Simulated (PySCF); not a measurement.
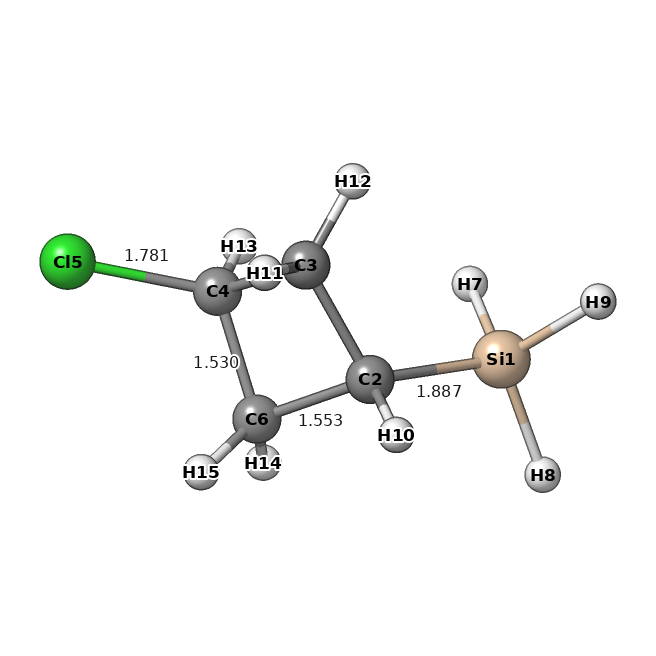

The numbers beside the sticks are distances in Å. Sticks don't show bond order. Computed geometry: PBE0-D3(BJ)/def2-SVP optimisation. No frequency run is at hand to confirm it as a minimum.

> Assign a bond order to each marked bond.

Si1–C2 single; C2–C6 single; C4–Cl5 single; C4–C6 single.

> Give the structure as SMILES.

[SiH3][C@H]1C[C@H](Cl)C1

Cost: the PBE0-D3(BJ)/def2-SVP geometry optimisation behind this (15 atoms in its input) took 2.5 min on one thread (processor not recorded).
